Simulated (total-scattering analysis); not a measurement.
# Which pairs make the peaks of G(r)? The case of liquid PbSiO₃

The sample is liquid PbSiO₃ at 1300 K, 120 atoms in a periodic box. The method: ab initio molecular dynamics, DFT, PBE, plane waves, PAW, Langevin thermostat, no spin, fixed volume, run in the unnamed code. The density is 5.60 g/cm³, the mean pressure 2.0 GPa. All curves are averages over 2.7 ps. Such a short run of a small cell gives bond lengths well, but not slow rearrangements or the number of rare bonds. How it was made: a classical melt of BaSiO3 with the elements renamed and the cell rescaled, then run at 1890 K with the same functional and set to 1300 K at once.

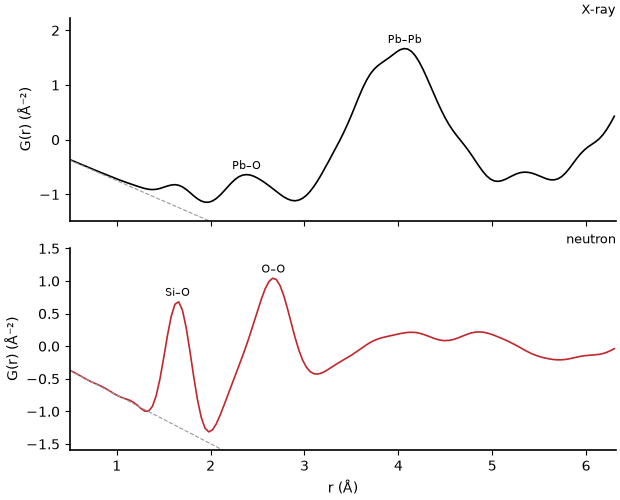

In the X-ray curve the peak at 2.38 Å comes mainly from Pb–O pairs and that at 4.07 Å from Pb–Pb pairs. In the neutron curve the peak at 1.65 Å comes mainly from Si–O pairs and that at 2.67 Å from O–O pairs. X-rays bring out Pb–Pb (47 % of their weight at Q = 0, 9 % for neutrons), neutrons O–O (32 % against 4 %). At small r no two atoms meet, and G(r) follows −4πρ₀r (dashed) with ρ₀ = 0.0595 atoms per Å³. Measured curves are checked by that slope. The curves include the broadening of a measurement up to Q = 20 Å⁻¹ with a Lorch window.

Unless a measurement is named, the values are calculated.

Measured cost: 18 min on 1 × NVIDIA GB200 (shared by up to 3 runs) with 16 threads of Arm Neoverse V2, shared host (unnamed code, dynamics of 2419 steps, PBE, SiPbO3, 120 atoms, k-mesh 1×1×1, cutoff 420 eV).
